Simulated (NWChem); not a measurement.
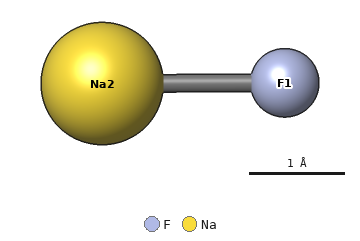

*The structure as given in the input (ball-and-stick view, seen on its broad side; atoms are numbered from 1 in the order of the input). Sticks mark near contacts.*

## NaF (charge +1): single-point calculation

- system: NaF, charge +1, multiplicity 2
- method: CCSD/6-311+G**, UHF (NWChem 7.3.0)

The geometry is that of the parent species in another charge or spin state. The geometry comes from this level: PBE0-D4/def2-TZVP.

The input
```
start fna
title "FNa"
memory 2200 mb
charge 1

geometry units angstrom noautosym nocenter noautoz
  F       -0.804100       0.240100      -0.422400
  Na       0.833600      -0.300300       0.426500
end

basis "ao basis" spherical bse
  * library 6-311+G**
end

scf
  doublet
  uhf
  thresh 1e-08
  maxiter 80
  print low
end

tce
  scf
  ccsd
  freeze core 2
  maxiter 60
  thresh 1e-08
end

task tce energy
```

Machine: 1 thread of AMD EPYC (Zen 3), 64 GiB of memory available, shared host.

Launch command:
```bash
nwchem fna.nw > fna.out
```

What the program printed
```
Northwest Computational Chemistry Package (NWChem) 7.3.0
             --------------------------------------------------------

           Job information
           ---------------

    nwchem branch   = 7.3.0
    use scalapack   = T
    input           = fna.nw
    prefix          = fna.
    data base       = ./fna.db
    status          = startup
    nproc           =        1

           Memory information
           ------------------

    heap     =     72089594 doubles =      550.0 Mbytes
    stack    =     72089599 doubles =      550.0 Mbytes
    global   =    144179200 doubles =     1100.0 Mbytes (distinct from heap & stack)
    total    =    288358393 doubles =     2200.0 Mbytes
    verify   = yes
    hardfail = no

           Directory information
           ---------------------

  0 permanent = .
  0 scratch   = .

                                NWChem Input Module
                                -------------------

                                        FNa
                                        ---

 Scaling coordinates for geometry "geometry" by  1.889725989
 (inverse scale =  0.529177249)

                             Geometry "geometry" -> ""
                             -------------------------

 Output coordinates in angstroms (scale by  1.889725989 to convert to a.u.)

  No.       Tag          Charge          X              Y              Z
 ---- ---------------- ---------- -------------- -------------- --------------
    1 F                    9.0000    -0.80410000     0.24010000    -0.42240000
    2 Na                  11.0000     0.83360000    -0.30030000     0.42650000

      Atomic Mass
      -----------

      F                 18.998400
      Na                22.989800

 Effective nuclear repulsion energy (a.u.)      27.2549455797

            Nuclear Dipole moment (a.u.)
            ----------------------------
        X                 Y               Z
 ---------------- ---------------- ----------------
     3.6522734181    -2.1588229694     1.6816671572

            XYZ format geometry
            -------------------
     2
 geometry
 F                    -0.80410000     0.24010000    -0.42240000
 Na                    0.83360000    -0.30030000     0.42650000

 ==============================================================================
                                internuclear distances
 ------------------------------------------------------------------------------
       center one      |      center two      | atomic units |  angstroms
 ------------------------------------------------------------------------------
    2 Na               |   1 F                |     3.63237  |     1.92217
 ------------------------------------------------------------------------------
                         number of included internuclear distances:          1
 ==============================================================================

 Summary of "ao basis" -> "" (spherical)
 ------------------------------------------------------------------------------
       Tag                 Description            Shells   Functions and Types
 ---------------- ------------------------------  ------  ---------------------
 *                         6-311+G**                  on all atoms

                      Basis "ao basis" -> "ao basis" (spherical)
                      -----
  [basis functions not shown]

 Summary of "ao basis" -> "ao basis" (spherical)
 ------------------------------------------------------------------------------
       Tag                 Description            Shells   Functions and Types
 ---------------- ------------------------------  ------  ---------------------
 F                         6-311+G**                10       22   5s4p1d
 Na                        6-311+G**                14       30   7s6p1d

                                 NWChem SCF Module
                                 -----------------

                                        FNa

  ao basis        = "ao basis"
  functions       =    52
  atoms           =     2
  alpha electrons =    10
  beta  electrons =     9
  charge          =   1.00
  wavefunction    = UHF
  input vectors   = atomic
  output vectors  = ./fna.movecs
  use symmetry    = F
  symmetry adapt  = F

 Forming initial guess at       0.1s

 Starting SCF solution at       0.3s

  ga_iter_lsolve: convergence stagnant ... aborting solve

       Final UHF  results
       ------------------

         Total SCF energy =   -261.052385550751
      One electron energy =   -416.333324860728
      Two electron energy =    128.025993730248
 Nuclear repulsion energy =     27.254945579729

                       Sz =      0.5000
                 Sz(Sz+1) =      0.7500
                      S^2 =      0.7527

        Time for solution =      7.3s

                   NWChem Extensible Many-Electron Theory Module
                   ---------------------------------------------

              ======================================================
                   This portion of the program was automatically
                  generated by a Tensor Contraction Engine (TCE).
                  The development of this portion of the program
                 and TCE was supported by US Department of Energy,
                Office of Science, Office of Basic Energy Science.
                      TCE is a product of Battelle and PNNL.
              ======================================================

                                        FNa

            General Information
            -------------------
      Number of processors :     1
         Wavefunction type : Unrestricted Hartree-Fock
          No. of electrons :    19
           Alpha electrons :    10
            Beta electrons :     9
           No. of orbitals :   104
            Alpha orbitals :    52
             Beta orbitals :    52
        Alpha frozen cores :     2
         Beta frozen cores :     2
     Alpha frozen virtuals :     0
      Beta frozen virtuals :     0
         Spin multiplicity : doublet
    Number of AO functions :    52
       Number of AO shells :    24
        Use of symmetry is : off
      Symmetry adaption is : off
         Schwarz screening : 0.10D-09

          Correlation Information
          -----------------------
          Calculation type : Coupled-cluster singles & doubles
   Perturbative correction : none
            Max iterations :       60
        Residual threshold : 0.10D-07
     T(0) DIIS level shift : 0.00D+00
     L(0) DIIS level shift : 0.00D+00
     T(1) DIIS level shift : 0.00D+00
     L(1) DIIS level shift : 0.00D+00
     T(R) DIIS level shift : 0.00D+00
     T(I) DIIS level shift : 0.00D+00
   CC-T/L Amplitude update :  5-th order DIIS
                I/O scheme : Global Array Library
        L-threshold :  0.10D-07
        EOM-threshold :  0.10D-07
 no EOMCCSD initial starts read in
 TCE RESTART OPTIONS
 READ_INT:   F
 WRITE_INT:  F
 READ_TA:    F
 WRITE_TA:   F
 READ_XA:    F
 WRITE_XA:   F
 READ_IN3:   F
 WRITE_IN3:  F
 SLICE:      F
 D4D5:       F
 quantumc:   F
 qrotation:  F
 pwtce:      F
 qducc:      F
 nacto:                         0
 nrotv:                         0
 nrot:                          0

            Memory Information
            ------------------
          Available GA space size is     144173792 doubles
          Available MA space size is     144175836 doubles

 Maximum block size        32 doubles

 tile_dim =     22

 Block   Spin    Irrep     Size     Offset   Alpha
 -------------------------------------------------
   1    alpha     a      8 doubles       0       1
   2    beta      a      7 doubles       8       2
   3    alpha     a     21 doubles      15       3
   4    alpha     a     21 doubles      36       4
   5    beta      a     21 doubles      57       5
   6    beta      a     22 doubles      78       6

 Global array virtual files algorithm will be used

 Parallel file system coherency ......... OK

 Fock matrix recomputed
 1-e file size   =             5000
 1-e file name   = ./fna.f1

 tce_ao2e: fast2e=1
 half-transformed integrals in memory

 2-e (intermediate) file size =        16115840
 2-e (intermediate) file name = ./fna.v2i

 tce_mo2e: fast2e=1
 2-e integrals stored in memory

 2-e file size   =         12235898
 2-e file name   = ./fna.v2
 T1-number-of-tasks                    4

 t1 file size   =              637
 t1 file name   = ./fna.t1
 t1 file handle =       -998
 T2-number-of-boxes                   10

 t2 file size   =           253771
 t2 file name   = ./fna.t2
 t2 file handle =       -995
CCSD iterations
 ---------------------------------------------------------
 Iter          Residuum       Correlation     Cpu    Wall
 ---------------------------------------------------------
NEW TASK SCHEDULING
CCSD_T1_NTS --- OK
CCSD_T2_NTS --- OK
    1   0.1249638989185  -0.2744823597615     0.4     0.4
    2   0.0304556306834  -0.2819239723963     0.5     0.5
    3   0.0111256905928  -0.2841081384259     0.4     0.4
    4   0.0054387001124  -0.2846252700551     0.5     0.5
    5   0.0030762366364  -0.2848199885252     0.4     0.4
 MICROCYCLE DIIS UPDATE:                    5                    5
    6   0.0008073673856  -0.2849566812733     0.4     0.4
    7   0.0003848413969  -0.2849687161786     0.3     0.3
    8   0.0002230732498  -0.2849707518611     0.3     0.3
    9   0.0001366222556  -0.2849708194942     0.4     0.4
   10   0.0000854144415  -0.2849715728442     0.3     0.3
 MICROCYCLE DIIS UPDATE:                   10                    5
   11   0.0000178588820  -0.2849719067603     0.3     0.3
   12   0.0000075181936  -0.2849729560164     0.3     0.3
   13   0.0000039785293  -0.2849731154905     0.3     0.3
   14   0.0000022175071  -0.2849732065341     0.3     0.3
   15   0.0000013202955  -0.2849732399873     0.3     0.3
 MICROCYCLE DIIS UPDATE:                   15                    5
   16   0.0000004471102  -0.2849732738387     0.3     0.3
   17   0.0000002314085  -0.2849732796137     0.4     0.4
   18   0.0000001394576  -0.2849732801699     0.3     0.3
   19   0.0000000876195  -0.2849732799867     0.3     0.3
   20   0.0000000560450  -0.2849732802014     0.3     0.3
 MICROCYCLE DIIS UPDATE:                   20                    5
   21   0.0000000120720  -0.2849732800975     0.3     0.3
   22   0.0000000052480  -0.2849732806430     0.3     0.3
 -----------------------------------------------------------------
 Iterations converged
 CCSD correlation energy / hartree =        -0.284973280642974
 CCSD total energy / hartree       =      -261.337358831394056

 Singles contributions

 Doubles contributions

 Task  times  cpu:       20.2s     wall:       20.2s
 Total times  cpu:       20.2s     wall:       20.2s
```

Summary

```json
{"quantity": "outcome", "value": "converged"}
{"quantity": "total energy", "value": "−261.337359 hartree"}
{"quantity": "SCF energy", "value": "−261.052386 hartree"}
{"quantity": "correlation energy", "value": "−0.284973 hartree"}
{"quantity": "basis functions", "value": "52"}
{"quantity": "⟨S²⟩", "value": "0.753"}
{"quantity": "wall time", "value": "22 s"}
{"quantity": "peak memory", "value": "0.3 GiB"}
```
